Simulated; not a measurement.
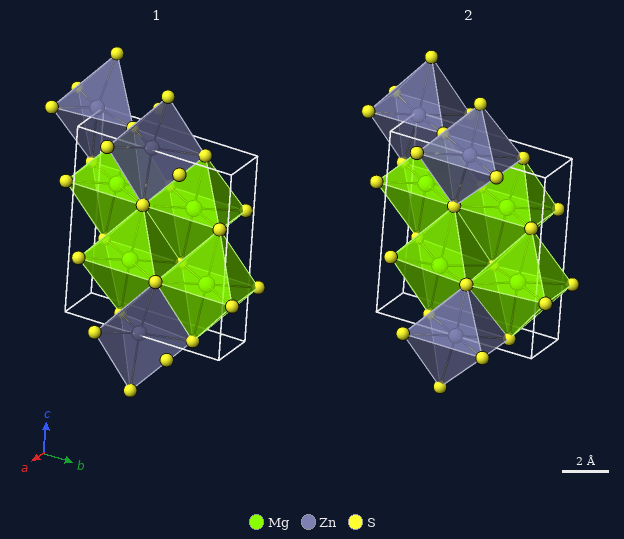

Two geometries of crystalline Mg2ZnS3 (a generated structure, set up in P1) (coarse preliminary run), drawn at one scale. One is the start of a relaxation, the other its converged end. A polyhedral model of the cell of the calculation, seen slightly off an axis.

The calculation used an electronic-structure code, DFT PBE, scalar-relativistic, plane waves, PAW. (plane-wave cutoff 420 eV; k-point mesh 4 × 2 × 4; occupations gaussian; smearing width 0.1 eV; no spin polarisation; cell and atoms relaxed; force threshold 0.025 eV/Å; at most 60 steps)

Question: Which one is relaxed?

Answer: Structure 1 is the relaxed one. The energy falls by 64.5 meV per atom in 7 accepted moves (8 points after the start). The largest force component goes from 1.3 to 0.0067 eV/Å. Pressure: 3.11 GPa at the start and −0.01 GPa at the end. The SCF was repeated once at an unchanged geometry on a basis and grid sized afresh for the cell, which shifted the energy by 0.1 meV per atom at most. A Zn atom moves most relative to the cell: 0.40 Å roughly along [3 −2 1]. By element the largest moves are Zn 0.40 Å, S 0.31 Å, Mg 0.25 Å. Cell: a 3.682 → 3.719 Å (+1.0 %), b 7.378 → 7.368 Å (−0.1 %), c 8.041 → 8.239 Å (+2.5 %), α 101.8° → 102.9°, β 104.0° → 103.0°, γ 91.1° → 90.0°. Volume +3.4 %. Among the contacts that change: S–Zn 2.680 → 3.290 Å, S–Zn 2.707 → 3.290 Å, Mg–S 2.980 → 2.623 Å, Mg–S 2.326 → 2.633 Å. Among the angles between lasting bonds that change: Zn–S–Zn 178.1° → 158.6°, Mg–S–Zn 80.8° → 99.0°, Zn–S–Zn 176.4° → 158.6°. The space group (tolerance 0.01 Å) goes from P1 (No. 1) to Cc (No. 9).

Timing: the PBE cell relaxation behind this (12 atoms in its input) took 4.3 min of wall time on one thread of Arm Neoverse V1, with a peak memory of 0.51 GiB. The command was `dft run input.yaml --threads 1 --pin off --max-ram 2560MiB --backend cpu --events-out ev --progress --plain --runs-dir out`. The host was shared, and the program was a development build.
